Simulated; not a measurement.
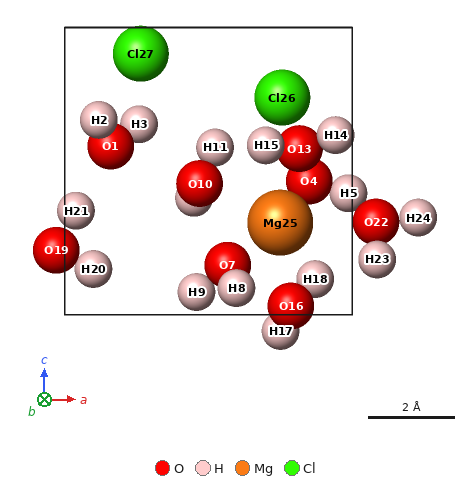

Figure 1. The input geometry (spheres-only view of the cell of the calculation, along the b axis; atoms are numbered from 1 in the order of the input).

## Run report: MgH16Cl2O8, molecular dynamics (part 1 of 2)

The run: molecular dynamics of MgH16Cl2O8 (disordered cell, 27 atoms in the cell). Method and program: DFT PBE-D3(BJ), scalar-relativistic, plane waves, PAW, no spin polarisation.

One setting was made poor on purpose. It belongs to a series of runs on one base structure; here: dynamics from the last frame of the run before. Figures and captions count atoms from 1; the log counts them from 0 in places.

Input file
```yaml
accuracy: low
crystal:
  lattice:
    - [6.738664, 0.0, 0.0]
    - [0.0, 6.738664, 0.0]
    - [0.0, 0.0, 6.738664]
  atoms:
    - { symbol: O, position: [0.15992167, 0.26530711, 0.58719428] }
    - { symbol: H, position: [0.11834497, 0.14984966, 0.67857768] }
    - { symbol: H, position: [0.25842648, 0.33064193, 0.66329357] }
    - { symbol: O, position: [0.85078782, -0.07439399, 0.46578143] }
    - { symbol: H, position: [0.98704166, -0.06932136, 0.42323562] }
    - { symbol: H, position: [0.83326038, 0.02517958, 0.58194398] }
    - { symbol: O, position: [0.56701259, 0.47583069, 0.17292681] }
    - { symbol: H, position: [0.59715462, 0.36294013, 0.09326389] }
    - { symbol: H, position: [0.45809067, 0.53822349, 0.07954111] }
    - { symbol: O, position: [0.46910141, 0.83539361, 0.45700818] }
    - { symbol: H, position: [0.52286747, 0.87201088, 0.58245368] }
    - { symbol: H, position: [0.44955776, 0.97227517, 0.40735635] }
    - { symbol: O, position: [-0.18350357, 0.55969927, 0.57860575] }
    - { symbol: H, position: [-0.05770675, 0.50380737, 0.6255138] }
    - { symbol: H, position: [-0.30073655, 0.45301444, 0.5897747] }
    - { symbol: O, position: [0.78658765, 0.84181312, 1.03105223] }
    - { symbol: H, position: [0.75075431, 0.98436897, 0.94397347] }
    - { symbol: H, position: [0.87132408, 0.89474922, 1.12455537] }
    - { symbol: O, position: [-0.02970924, 0.32701334, 0.22480066] }
    - { symbol: H, position: [0.09957774, 0.34297725, 0.15965594] }
    - { symbol: H, position: [0.03875807, 0.26926206, 0.36262504] }
    - { symbol: O, position: [0.08285716, 0.73025757, 0.32331664] }
    - { symbol: H, position: [0.08707104, 0.67414076, 0.19269616] }
    - { symbol: H, position: [0.22981904, 0.74417215, 0.33859716] }
    - { symbol: Mg, position: [0.74984845, 0.68356731, 0.32102279] }
    - { symbol: Cl, position: [0.75700866, 0.22799036, 0.75636155] }
    - { symbol: Cl, position: [0.26455755, 0.5808243, 0.90900556] }
basis:
  ecutwfc: 420.0
kpoints:
  mp_grid: { grid: [1, 1, 1] }
hamiltonian:
  xc: pbe
  dispersion: d3bj
scf:
  occupations: { method: fermi_dirac, width: 0.002 }
  lower_state_search: "off"
  max_iter: 76
md:
  timestep: 0.5
  n_steps: 200
  ensemble: npt_langevin
  temperature: 1500.0
  initial_velocities: maxwell_boltzmann
  seed: 166314
  friction: 0.005
  pressure: 20.0
  fix_cell: []
```

Run as:
```bash
dft run input.yaml --threads 1 --pin off --max-ram 3072MiB --backend cpu --events-out ev --progress --plain --runs-dir out
```

What the program printed
```
Warning: md: disabling space-group detection — thermal motion breaks the input geometry's symmetry, so no spatial operation reduces the k-mesh or symmetrises the density; time reversal is kept, so that k and −k are solved as one point where they differ and the mesh holds both, and exact exchange and, on two spinor components, a DFT+U term hold to it where the run has them: on two components no moment then forms, and a state that bears one, which a typed moment (crystal.atoms[].spin; refused beside efield: under a hybrid functional) reaches, can lie lower, under hf by electronvolts; crystal.symmetry.detect: false (a key that needs symmetry detection or time reversal refuses this as the deck is read) with time_reversal: false beside it drops time reversal too
Engine: dft, x86_64-unknown-linux-gnu
Pseudopotentials: kind: paw
Pseudopotential: O, paw, valence charge 6, recommended cutoff 420 eV (normal), O.paw
Pseudopotential: H, paw, valence charge 1, recommended cutoff 420 eV (normal), H.paw
Pseudopotential: Mg, paw, valence charge 10, recommended cutoff 420 eV (normal), Mg.paw
Pseudopotential: Cl, paw, valence charge 7, recommended cutoff 420 eV (normal), Cl.paw
Functional definition: PBE
  parameter kappa = 0.804
  parameter beta = 0.06672455060314922
  exchange = pbe_x(kappa = kappa, mu = beta*pi^2/3)
  correlation = pbe_c(beta = beta)
Crystal: 27 atoms, lattice volume = 306.000 Å³
Basis set: ecut = 420 eV (smoothed over ±9.6 %; plane waves to 464.8 eV, density to 1859.1 eV), 6979 PW (Γ), exchange–correlation on 96×96×96 points (8 copies of the dense FFT grid, shifted against one another)
Bands: 71, of which v1, the nominal top of the filled ones, is band 44 counted from 1 (43 counted from 0)
Symmetry: 1 space group operations
k-points: 1
Non-local potential: O, projectors of the file, l = 0: 2, l = 1: 2, l = 2: 1
Non-local potential: H, projectors of the file, l = 0: 2, l = 1: 1
Non-local potential: Mg, projectors of the file, l = 0: 3, l = 1: 2, l = 2: 1
Non-local potential: Cl, projectors of the file, l = 0: 2, l = 1: 2, l = 2: 2
PAW form: soft (Blöchl's): semilocal exchange-correlation on the pseudo side does not see the compensation charge
PAW one-centre angular grid: O, 110 points (default); XC on 64 Gauss nodes
PAW one-centre angular grid: H, 110 points (default); XC on 64 Gauss nodes
PAW one-centre angular grid: Mg, 110 points (default); XC on 64 Gauss nodes
PAW one-centre angular grid: Cl, 110 points (default); XC on 64 Gauss nodes
Initial density: superposition of atomic densities (neutral atoms: chi_scale 0, normalization atom), corrected by the library's trained network
Initial wavefunctions: pseudopotential atomic-orbital guess
Functional: x = pbe(κ = 0.804, μ = 0.2195149727645171), c = pbe(β = 0.06672455060314922)
SCF iter   1: F=—  HF=-8882.937831 eV  |F-HF|=—  |Δ(HF+E_count)|=         —  Δρ=3.49e-3  dr2=3.36e-2  ethr=1.77e-3  ⟨swp⟩=7.0  Hψ=355  notcnv=0  defer=5
preconditioner: auto → Resta (q_TF=auto, 2.217 Å⁻¹)  ε∞=2.3  [insulator: Δε(μ)=3.938 eV  Ē_g=16.483 eV  σ=0.002 eV  W_gap=1.00  n_scr=56 (ndim 8)  ℏωp=19.0 eV  f_vac=0.240  D(μ)=0.00/eV (n_scr^D=0)  ε∞_Penn≈2.3]
SCF iter   2: F=—  HF=-8882.926498 eV  |F-HF|=—  |Δ(HF+E_count)|=   1.13e-2  Δρ=1.63e-3  dr2=5.40e-3  ethr=3.82e-5  ⟨swp⟩=2.0  Hψ=113  notcnv=0  defer=21
SCF iter   3: F=—  HF=-8882.925368 eV  |F-HF|=—  |Δ(HF+E_count)|=   1.13e-3  Δρ=6.28e-4  dr2=1.34e-3  ethr=6.14e-6  ⟨swp⟩=2.0  Hψ=91  notcnv=0  defer=21
SCF iter   4: F=—  HF=-8882.925152 eV  |F-HF|=—  |Δ(HF+E_count)|=   2.17e-4  Δρ=1.98e-4  dr2=1.31e-4  ethr=1.52e-6  ⟨swp⟩=2.0  Hψ=91  notcnv=0  defer=21
SCF iter   5: F=—  HF=-8882.925182 eV  |F-HF|=—  |Δ(HF+E_count)|=   3.04e-5  Δρ=7.58e-5  dr2=1.60e-5  ethr=1.48e-7  ⟨swp⟩=2.0  Hψ=95  notcnv=0  defer=21
SCF iter   6: F=—  HF=-8882.925188 eV  |F-HF|=—  |Δ(HF+E_count)|=   6.36e-6  Δρ=3.82e-5  dr2=3.63e-6  ethr=1.82e-8  ⟨swp⟩=2.0  Hψ=99  notcnv=0  defer=21
SCF iter   7: F=—  HF=-8882.925188 eV  |F-HF|=—  |Δ(HF+E_count)|=   3.58e-7  Δρ=9.56e-6  dr2=2.37e-7  ethr=4.12e-9  ⟨swp⟩=2.0  Hψ=95  notcnv=0  defer=21
SCF iter   8: F=—  HF=-8882.925188 eV  |F-HF|=—  |Δ(HF+E_count)|=   1.35e-7  Δρ=3.55e-6  dr2=3.30e-8  ethr=2.70e-10  ⟨swp⟩=2.0  Hψ=85  notcnv=0  defer=21
SCF iter   9: F=-8882.925188 eV  HF=-8882.925188 eV  |F-HF|=1.05e-9  |Δ(HF+E_count)|=   1.31e-8  Δρ=1.60e-6  dr2=5.83e-9  ethr=3.07e-11  ⟨swp⟩=5.0  Hψ=218  notcnv=0
SCF 1 converged in 9 iterations: F = -8882.925188 eV  dr2 = 5.83e-9
  greatest PAW one-centre occupation: 1.000 electrons in one spin orbital (limit 2), on the Mg atom at site 24 (counted from 0), in its partial waves of l = 0
md step     0: t =     0.00 fs  T =  1444.4 K  F+E_penalty+E_count = -8882.92518820 eV  E_kin = 5.041140 eV  conserved = -8840.42584502 eV  P_inst = 2.6913 GPa  V = 306.0000 Å³  selection 1  (9 SCF iters)
Crystal: 27 atoms, lattice volume = 305.989 Å³
Initial density: handed on by an earlier stage of this run
Initial wavefunctions: those handed on with the density
iter 1 solved again at ethr=3.43e-5 eV; its pass at ethr=3.10e-3 eV (dr2=3.02e-2 eV) is discarded
SCF iter   1: F=—  HF=-8883.163604 eV  |F-HF|=—  |Δ(HF+E_count)|=         —  Δρ=4.78e-3  dr2=3.04e-2  ethr=3.43e-5  ⟨swp⟩=5.0  Hψ=377  notcnv=0
preconditioner: auto → Resta (q_TF=auto, 2.217 Å⁻¹)  ε∞=2.3  [insulator: Δε(μ)=3.866 eV  Ē_g=16.472 eV  σ=0.002 eV  W_gap=1.00  n_scr=56 (ndim 8)  ℏωp=19.0 eV  f_vac=0.242  D(μ)=0.00/eV (n_scr^D=0)  ε∞_Penn≈2.3]
SCF iter   2: F=—  HF=-8883.160341 eV  |F-HF|=—  |Δ(HF+E_count)|=   3.26e-3  Δρ=2.20e-3  dr2=5.76e-3  ethr=3.43e-5  ⟨swp⟩=2.0  Hψ=135  notcnv=0
SCF iter   3: F=—  HF=-8883.160633 eV  |F-HF|=—  |Δ(HF+E_count)|=   2.92e-4  Δρ=9.12e-4  dr2=1.30e-3  ethr=6.55e-6  ⟨swp⟩=4.0  Hψ=129  notcnv=0
SCF iter   4: F=—  HF=-8883.160652 eV  |F-HF|=—  |Δ(HF+E_count)|=   1.94e-5  Δρ=1.26e-4  dr2=7.55e-5  ethr=1.48e-6  ⟨swp⟩=3.0  Hψ=139  notcnv=0
SCF iter   5: F=—  HF=-8883.160687 eV  |F-HF|=—  |Δ(HF+E_count)|=   3.52e-5  Δρ=6.21e-5  dr2=1.18e-5  ethr=8.58e-8  ⟨swp⟩=3.0  Hψ=126  notcnv=0
SCF iter   6: F=—  HF=-8883.160657 eV  |F-HF|=—  |Δ(HF+E_count)|=   3.06e-5  Δρ=3.59e-5  dr2=3.04e-6  ethr=1.35e-8  ⟨swp⟩=2.0  Hψ=135  notcnv=0
SCF iter   7: F=—  HF=-8883.160656 eV  |F-HF|=—  |Δ(HF+E_count)|=   3.65e-7  Δρ=6.28e-6  dr2=1.21e-7  ethr=3.45e-9  ⟨swp⟩=2.0  Hψ=104  notcnv=0
SCF iter   8: F=-8883.160657 eV  HF=-8883.160657 eV  |F-HF|=2.97e-9  |Δ(HF+E_count)|=   3.73e-8  Δρ=2.19e-6  dr2=1.51e-8  ethr=3.07e-11  ⟨swp⟩=4.0  Hψ=203  notcnv=0
SCF 2 converged in 8 iterations: F = -8883.160657 eV  dr2 = 1.51e-8
md step     1: t =     0.50 fs  T =  1499.2 K  F+E_penalty+E_count = -8883.16065652 eV  E_kin = 5.232369 eV  conserved = -8840.42908069 eV  P_inst = 2.5417 GPa  V = 305.9892 Å³  selection 1  (8 SCF iters, 3 dispersion substeps)
[... from here on the SCF iterations and repeated set-up lines of each step are left out, up to the last step ...]
md step     2: t =     1.00 fs  T =  1548.2 K  F+E_penalty+E_count = -8883.36356879 eV  E_kin = 5.403109 eV  conserved = -8840.43303319 eV  P_inst = 2.4513 GPa  V = 305.9511 Å³  selection 1  (8 SCF iters, 3 dispersion substeps)
md step     3: t =     1.50 fs  T =  1549.3 K  F+E_penalty+E_count = -8883.47463837 eV  E_kin = 5.407142 eV  conserved = -8840.43800243 eV  P_inst = 2.4959 GPa  V = 305.8687 Å³  selection 1  (8 SCF iters, 3 dispersion substeps)
md step     4: t =     2.00 fs  T =  1482.3 K  F+E_penalty+E_count = -8883.41189347 eV  E_kin = 5.173313 eV  conserved = -8840.44063928 eV  P_inst = 2.7192 GPa  V = 305.7393 Å³  selection 1  (9 SCF iters, 3 dispersion substeps)
md step     5: t =     2.50 fs  T =  1412.4 K  F+E_penalty+E_count = -8883.15317563 eV  E_kin = 4.929271 eV  conserved = -8840.43790021 eV  P_inst = 3.1885 GPa  V = 305.5792 Å³  selection 1  (6 SCF iters, 3 dispersion substeps)
md step     6: t =     3.00 fs  T =  1341.0 K  F+E_penalty+E_count = -8882.76876612 eV  E_kin = 4.680130 eV  conserved = -8840.42657132 eV  P_inst = 3.7515 GPa  V = 305.3999 Å³  selection 1  (6 SCF iters, 3 dispersion substeps)
md step     7: t =     3.50 fs  T =  1260.3 K  F+E_penalty+E_count = -8882.44008492 eV  E_kin = 4.398441 eV  conserved = -8840.41300836 eV  P_inst = 4.1156 GPa  V = 305.2089 Å³  selection 1  (6 SCF iters, 3 dispersion substeps)
md step     8: t =     4.00 fs  T =  1263.7 K  F+E_penalty+E_count = -8882.36788647 eV  E_kin = 4.410314 eV  conserved = -8840.41173395 eV  P_inst = 4.2189 GPa  V = 305.0019 Å³  selection 1  (6 SCF iters, 3 dispersion substeps)
md step     9: t =     4.50 fs  T =  1352.8 K  F+E_penalty+E_count = -8882.56996877 eV  E_kin = 4.721259 eV  conserved = -8840.42232091 eV  P_inst = 4.0537 GPa  V = 304.7693 Å³  selection 1  (6 SCF iters, 3 dispersion substeps)
md step    10: t =     5.00 fs  T =  1433.9 K  F+E_penalty+E_count = -8882.88542577 eV  E_kin = 5.004408 eV  conserved = -8840.43253097 eV  P_inst = 3.6385 GPa  V = 304.5226 Å³  selection 1  (8 SCF iters, 3 dispersion substeps)
md step    11: t =     5.50 fs  T =  1543.7 K  F+E_penalty+E_count = -8883.14972199 eV  E_kin = 5.387395 eV  conserved = -8840.43658434 eV  P_inst = 3.2014 GPa  V = 304.2597 Å³  selection 1  (6 SCF iters, 3 dispersion substeps)
md step    12: t =     6.00 fs  T =  1562.6 K  F+E_penalty+E_count = -8883.28456436 eV  E_kin = 5.453465 eV  conserved = -8840.43416054 eV  P_inst = 2.7769 GPa  V = 303.9671 Å³  selection 1  (6 SCF iters, 3 dispersion substeps)
md step    13: t =     6.50 fs  T =  1583.5 K  F+E_penalty+E_count = -8883.29609610 eV  E_kin = 5.526426 eV  conserved = -8840.43091370 eV  P_inst = 2.5883 GPa  V = 303.6453 Å³  selection 1  (6 SCF iters, 3 dispersion substeps)
md step    14: t =     7.00 fs  T =  1528.1 K  F+E_penalty+E_count = -8883.21781343 eV  E_kin = 5.333098 eV  conserved = -8840.42870497 eV  P_inst = 2.4969 GPa  V = 303.2941 Å³  selection 1  (6 SCF iters, 3 dispersion substeps)
md step    15: t =     7.50 fs  T =  1539.8 K  F+E_penalty+E_count = -8883.07613152 eV  E_kin = 5.373852 eV  conserved = -8840.42830033 eV  P_inst = 2.6464 GPa  V = 302.9118 Å³  selection 1  (6 SCF iters, 3 dispersion substeps)
md step    16: t =     8.00 fs  T =  1488.7 K  F+E_penalty+E_count = -8882.89300594 eV  E_kin = 5.195753 eV  conserved = -8840.42560221 eV  P_inst = 2.8353 GPa  V = 302.5048 Å³  selection 1  (6 SCF iters, 3 dispersion substeps)
md step    17: t =     8.50 fs  T =  1473.2 K  F+E_penalty+E_count = -8882.70570976 eV  E_kin = 5.141377 eV  conserved = -8840.42276938 eV  P_inst = 3.0673 GPa  V = 302.0749 Å³  selection 1  (6 SCF iters, 3 dispersion substeps)
md step    18: t =     9.00 fs  T =  1429.2 K  F+E_penalty+E_count = -8882.55535237 eV  E_kin = 4.988035 eV  conserved = -8840.41980487 eV  P_inst = 3.2188 GPa  V = 301.6136 Å³  selection 1  (6 SCF iters, 3 dispersion substeps)
md step    19: t =     9.50 fs  T =  1411.7 K  F+E_penalty+E_count = -8882.47551492 eV  E_kin = 4.926782 eV  conserved = -8840.41966849 eV  P_inst = 3.3171 GPa  V = 301.1336 Å³  selection 1  (6 SCF iters, 3 dispersion substeps)
md step    20: t =    10.00 fs  T =  1408.2 K  F+E_penalty+E_count = -8882.49175445 eV  E_kin = 4.914591 eV  conserved = -8840.42165139 eV  P_inst = 3.3113 GPa  V = 300.6454 Å³  selection 1  (8 SCF iters, 3 dispersion substeps)
md step    21: t =    10.50 fs  T =  1468.8 K  F+E_penalty+E_count = -8882.60221314 eV  E_kin = 5.125972 eV  conserved = -8840.42520823 eV  P_inst = 3.2948 GPa  V = 300.1343 Å³  selection 1  (6 SCF iters, 3 dispersion substeps)
md step    22: t =    11.00 fs  T =  1487.6 K  F+E_penalty+E_count = -8882.75079806 eV  E_kin = 5.191748 eV  conserved = -8840.43073637 eV  P_inst = 3.2214 GPa  V = 299.6029 Å³  selection 1  (6 SCF iters, 3 dispersion substeps)
md step    23: t =    11.50 fs  T =  1484.7 K  F+E_penalty+E_count = -8882.87093487 eV  E_kin = 5.181514 eV  conserved = -8840.43284123 eV  P_inst = 3.2245 GPa  V = 299.0603 Å³  selection 1  (6 SCF iters, 3 dispersion substeps)
md step    24: t =    12.00 fs  T =  1521.1 K  F+E_penalty+E_count = -8882.93332291 eV  E_kin = 5.308607 eV  conserved = -8840.43159245 eV  P_inst = 3.3944 GPa  V = 298.4948 Å³  selection 1  (6 SCF iters, 3 dispersion substeps)
md step    25: t =    12.50 fs  T =  1523.6 K  F+E_penalty+E_count = -8882.94571793 eV  E_kin = 5.317256 eV  conserved = -8840.43070081 eV  P_inst = 3.6022 GPa  V = 297.9094 Å³  selection 1  (6 SCF iters, 3 dispersion substeps)
md step    26: t =    13.00 fs  T =  1514.4 K  F+E_penalty+E_count = -8882.92700831 eV  E_kin = 5.285250 eV  conserved = -8840.43271303 eV  P_inst = 3.8347 GPa  V = 297.3146 Å³  selection 1  (6 SCF iters, 3 dispersion substeps)
md step    27: t =    13.50 fs  T =  1522.4 K  F+E_penalty+E_count = -8882.87109496 eV  E_kin = 5.313332 eV  conserved = -8840.43293026 eV  P_inst = 4.1042 GPa  V = 296.7127 Å³  selection 1  (6 SCF iters, 3 dispersion substeps)
md step    28: t =    14.00 fs  T =  1526.9 K  F+E_penalty+E_count = -8882.79531066 eV  E_kin = 5.328937 eV  conserved = -8840.42903779 eV  P_inst = 4.3265 GPa  V = 296.0954 Å³  selection 1  (6 SCF iters, 3 dispersion substeps)
md step    29: t =    14.50 fs  T =  1535.3 K  F+E_penalty+E_count = -8882.74007431 eV  E_kin = 5.358298 eV  conserved = -8840.42552387 eV  P_inst = 4.4719 GPa  V = 295.4553 Å³  selection 1  (6 SCF iters, 3 dispersion substeps)
md step    30: t =    15.00 fs  T =  1534.2 K  F+E_penalty+E_count = -8882.73994014 eV  E_kin = 5.354491 eV  conserved = -8840.42498871 eV  P_inst = 4.5186 GPa  V = 294.8032 Å³  selection 1  (8 SCF iters, 3 dispersion substeps)
md step    31: t =    15.50 fs  T =  1588.5 K  F+E_penalty+E_count = -8882.81021834 eV  E_kin = 5.543779 eV  conserved = -8840.42869587 eV  P_inst = 4.5325 GPa  V = 294.1415 Å³  selection 1  (6 SCF iters, 3 dispersion substeps)
md step    32: t =    16.00 fs  T =  1601.3 K  F+E_penalty+E_count = -8882.90288873 eV  E_kin = 5.588395 eV  conserved = -8840.43144661 eV  P_inst = 4.4568 GPa  V = 293.4747 Å³  selection 1  (6 SCF iters, 3 dispersion substeps)
md step    33: t =    16.50 fs  T =  1605.7 K  F+E_penalty+E_count = -8882.95762195 eV  E_kin = 5.604091 eV  conserved = -8840.43404833 eV  P_inst = 4.4301 GPa  V = 292.8030 Å³  selection 1  (6 SCF iters, 3 dispersion substeps)
md step    34: t =    17.00 fs  T =  1586.7 K  F+E_penalty+E_count = -8882.93473428 eV  E_kin = 5.537614 eV  conserved = -8840.43546712 eV  P_inst = 4.4733 GPa  V = 292.1171 Å³  selection 1  (6 SCF iters, 3 dispersion substeps)
md step    35: t =    17.50 fs  T =  1539.8 K  F+E_penalty+E_count = -8882.81402843 eV  E_kin = 5.373930 eV  conserved = -8840.43263264 eV  P_inst = 4.6015 GPa  V = 291.4196 Å³  selection 1  (6 SCF iters, 3 dispersion substeps)
md step    36: t =    18.00 fs  T =  1515.2 K  F+E_penalty+E_count = -8882.63411891 eV  E_kin = 5.288047 eV  conserved = -8840.42834741 eV  P_inst = 4.8539 GPa  V = 290.7034 Å³  selection 1  (6 SCF iters, 3 dispersion substeps)
md step    37: t =    18.50 fs  T =  1477.2 K  F+E_penalty+E_count = -8882.45702593 eV  E_kin = 5.155405 eV  conserved = -8840.42458498 eV  P_inst = 5.0548 GPa  V = 289.9706 Å³  selection 1  (6 SCF iters, 3 dispersion substeps)
md step    38: t =    19.00 fs  T =  1388.8 K  F+E_penalty+E_count = -8882.32271082 eV  E_kin = 4.846766 eV  conserved = -8840.42426490 eV  P_inst = 5.0781 GPa  V = 289.2268 Å³  selection 1  (6 SCF iters, 3 dispersion substeps)
md step    39: t =    19.50 fs  T =  1366.1 K  F+E_penalty+E_count = -8882.24591865 eV  E_kin = 4.767580 eV  conserved = -8840.42779640 eV  P_inst = 5.0960 GPa  V = 288.4700 Å³  selection 1  (6 SCF iters, 3 dispersion substeps)
md step    40: t =    20.00 fs  T =  1363.8 K  F+E_penalty+E_count = -8882.18625560 eV  E_kin = 4.759570 eV  conserved = -8840.43145400 eV  P_inst = 5.0832 GPa  V = 287.7046 Å³  selection 1  (8 SCF iters, 3 dispersion substeps)
md step    41: t =    20.50 fs  T =  1349.6 K  F+E_penalty+E_count = -8882.10303619 eV  E_kin = 4.710171 eV  conserved = -8840.42918994 eV  P_inst = 5.0214 GPa  V = 286.9246 Å³  selection 1  (6 SCF iters, 3 dispersion substeps)
md step    42: t =    21.00 fs  T =  1353.4 K  F+E_penalty+E_count = -8882.01903684 eV  E_kin = 4.723386 eV  conserved = -8840.42544473 eV  P_inst = 4.9554 GPa  V = 286.1327 Å³  selection 1  (6 SCF iters, 3 dispersion substeps)
md step    43: t =    21.50 fs  T =  1337.7 K  F+E_penalty+E_count = -8881.98149522 eV  E_kin = 4.668656 eV  conserved = -8840.42444801 eV  P_inst = 4.8574 GPa  V = 285.3301 Å³  selection 1  (6 SCF iters, 3 dispersion substeps)
md step    44: t =    22.00 fs  T =  1348.2 K  F+E_penalty+E_count = -8881.99774385 eV  E_kin = 4.705076 eV  conserved = -8840.42907208 eV  P_inst = 4.8127 GPa  V = 284.5085 Å³  selection 1  (6 SCF iters, 3 dispersion substeps)
```

Time and hardware: the PBE-D3(BJ) dynamics run behind this (27 atoms in its input) took 3.5 min on one thread of AMD EPYC 9R14 (Zen 4), with a peak memory of 0.49 GiB. The host was shared, so the time is rough. The program was a development build.
